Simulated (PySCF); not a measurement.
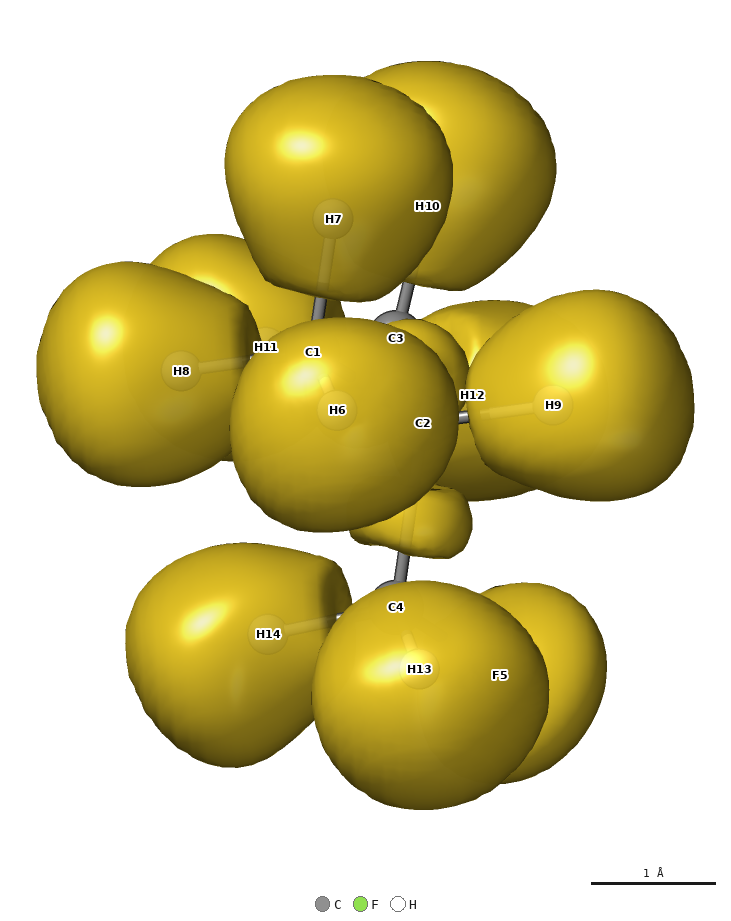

*C4H9F ((CH3)2CHCH2F). Isosurface of the ELF at 0.75 (yellow), seen at an oblique angle. Only the valence region is drawn (cores and ρ < 0.01 e/Å³ removed).*

Geometry: PBE0-D3(BJ)/def2-SVP.

Computed with PySCF 2.14.0, PBE0/pcSseg-1, SCF density, gas phase, non-relativistic.

```xyz
14

C    -1.4520   -0.0284   -0.6180
C    -0.1922   -0.0535    0.2380
C     0.6559    1.1975    0.0523
C     0.6119   -1.3045   -0.0585
F     1.7187   -1.3797    0.7524
H    -2.0843   -0.9136   -0.4457
H    -2.0586    0.8625   -0.3974
H    -1.2015    0.0025   -1.6916
H    -0.4909   -0.1151    1.3002
H     0.1089    2.0996    0.3657
H     0.9384    1.3273   -1.0060
H     1.5800    1.1320    0.6437
H     0.0006   -2.2098    0.1032
H     0.9531   -1.3031   -1.1105
```

What do the ELF domains correspond to?

At this value the surface marks out three regions between bonded C–C atoms (shared pairs), nine regions around hydrogen nuclei and one region on F in which the atom's valence shell and bonds are merged.

Values along some short contacts:
C–F (1.37 Å): the ELF peaks at about 0.85 between the atoms; a polar covalent bond. C–C (1.52 Å): the ELF peaks at about 0.95 between the atoms: a shared electron pair.

The PBE0/pcSseg-1 NMR shielding run behind this (14 atoms in its input) needed 11 s (wall time) on one thread of Arm Neoverse V2, with a peak memory of 0.69 GiB. The host was shared, so the time is rough.
